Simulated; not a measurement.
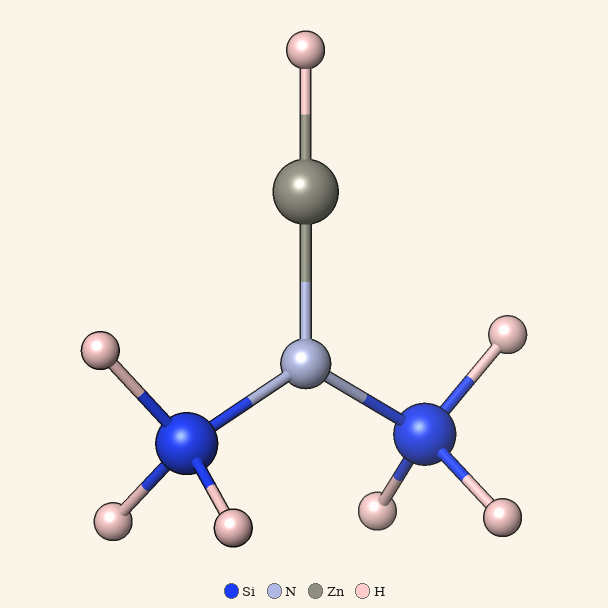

Starting geometry of the run.

The calculation was set up as follows.

```yaml
crystal:
  periodic: [false, false, false]
  atoms:
    - {symbol: Si, position_ang: [-0.471753, 1.456867, -0.510997]}
    - {symbol: N, position_ang: [-0.052677, -0.173559, -0.158629]}
    - {symbol: Si, position_ang: [0.763463, -0.672260, 1.270804]}
    - {symbol: Zn, position_ang: [-0.506733, -1.466374, -1.388891]}
    - {symbol: H, position_ang: [-1.195519, 1.485733, -1.816320]}
    - {symbol: H, position_ang: [-1.362576, 2.047945, 0.527664]}
    - {symbol: H, position_ang: [0.723877, 2.339529, -0.627085]}
    - {symbol: H, position_ang: [0.919696, -2.156347, 1.230749]}
    - {symbol: H, position_ang: [2.121155, -0.068659, 1.390976]}
    - {symbol: H, position_ang: [0.007498, -0.317650, 2.505521]}
    - {symbol: H, position_ang: [-0.881131, -2.532125, -2.403090]}
basis:
  gaussian: {orbitals: def2-SVP}
hamiltonian: {xc: {name: revPBE}}
md: {timestep: 0.5 fs, n_steps: 20, ensemble: nvt_nose_hoover, temperature: 300, initial_velocities: maxwell_boltzmann, seed: 381}
```

Command:

```sh
dft run in.yaml --threads 4 --pin off --events-out ev --progress --plain --max-ram 11315MiB
```

Output (its end):

```
mean field -65759.13729299 eV, -2416.6037223732 hartree, gradient 2.2e-5 eV, S^2 0.000000; 1 other end points of the search recorded, 0 dependent functions left out
the calculation of the forces begins
reference -65759.13735588 eV, -2416.6037246845 hartree; 36, 36 occupied and 80, 80 virtual orbitals, 1328 factors
md step    20: t =    10.00 fs  T =   138.2 K  F+E_penalty+E_count = -65759.13729299 eV  E_kin = 0.160758 eV  conserved = -65758.97690144 eV  (28 SCF iters)
Total energy: -65759.13735588 eV, -2416.6037246845 hartree
Atom 0 at    -0.489719     1.471344    -0.540401 Å, force    -0.365412    -0.040410     0.710576 eV/Å
Atom 1 at    -0.045304    -0.199060    -0.172156 Å, force     0.087919     0.685347     0.340620 eV/Å
Atom 2 at     0.787024    -0.712593     1.293562 Å, force    -0.700850     1.161765    -0.064843 eV/Å
Atom 3 at    -0.503567    -1.450761    -1.385749 Å, force    -0.495841    -1.151739    -0.821271 eV/Å
Atom 4 at    -1.390354     1.431235    -1.759296 Å, force     0.449717     0.111232    -0.247619 eV/Å
Atom 5 at    -1.431981     2.192214     0.449815 Å, force     0.399211    -0.363442    -0.067311 eV/Å
Atom 6 at     0.783186     2.292989    -0.560632 Å, force    -0.204946     0.138599    -0.373391 eV/Å
Atom 7 at     0.867359    -2.192021     1.356876 Å, force     0.279248    -0.412119    -0.070356 eV/Å
Atom 8 at     2.101296     0.026546     1.369891 Å, force     0.157989    -0.307120     0.212330 eV/Å
Atom 9 at    -0.110663    -0.261612     2.422119 Å, force     0.268290    -0.094248     0.302731 eV/Å
Atom 10 at    -0.949517    -2.628830    -2.300991 Å, force     0.124676     0.272135     0.078534 eV/Å
Dipole moment:     0.064276    -0.153269    -0.141508 e Å
```

Self-consistency was reached.

The run behind this (11 atoms in its input) took 29 s of wall time on 4 threads of Arm Neoverse V2. The host was shared, and the program was a development build.
